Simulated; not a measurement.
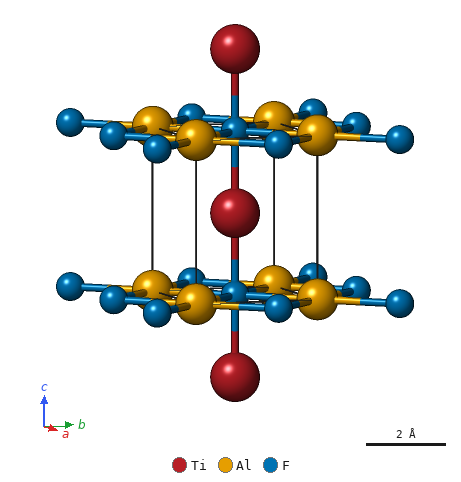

View slightly off an axis, drawn as a ball-and-stick model. The wireframe shows the conventional unit cell. Atoms outside the box are added where they are bonded to one inside. Cell: a = 3.29 Å, b = 3.29 Å, c = 4.22 Å, α = 90.00°, β = 90.00°, γ = 90.00°.

The structure was taken from a random cell made by a generator, so it need not be a real form of the compound. Earlier steps of the study, as a rule a relaxation of our own, may have changed the cell and positions, so they can lie some per cent off the listed ones. A calculation with the program used it as input.

**What is this?**

The structure is one of TiAlF. The structure has P4/mmm (No. 123) symmetry and a primitive tetragonal lattice. Atoms per cell: 3 (1 Ti, 1 Al, 1 F). Around each Ti lie two F in a linear arrangement at about 2.1 Å. The Al atoms are each bonded to four F in a square planar arrangement at about 2.3 Å. About every F there are four Al and two Ti in a distorted octahedral arrangement (about 2.3 Å to Al, 2.1 Å to Ti). Not all metal-metal contacts are counted. The bonds build a three-dimensional framework.

Run with DFT PBE, scalar-relativistic, plane waves, PAW and these settings: E_cut = 420 eV, a 14×14×12 mesh of k-points, Gaussian smearing of 0.1 eV, no spin polarisation.

**What is the band gap, if any?**

A metal: bands cross the Fermi level.

**How charged are the atoms, by the Bader scheme?**

Ti +0.79 e; Al +0.31 e; F -1.09 e.

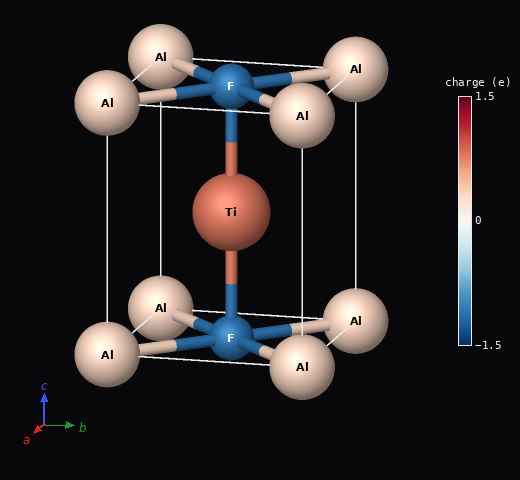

The atoms coloured by those charges. The run's cell of 3 atoms is drawn.

**Has the structure come to rest?**

Yes. All forces vanish to within 0.01 eV/Å. The pressure is 0.0 GPa, close to zero.

Time and hardware: the PBE single point behind this (3 atoms in its input) needed 1.9 min of wall time on one thread of Intel Xeon at 2.5 GHz (Skylake/Cascade Lake), with a peak memory of 0.51 GiB. Command: `dft run input.yaml --threads 1 --pin off --max-ram 2560MiB --backend cpu --events-out ev --progress --plain --runs-dir out`. The host was shared, so the time is rough. The program was a development build.
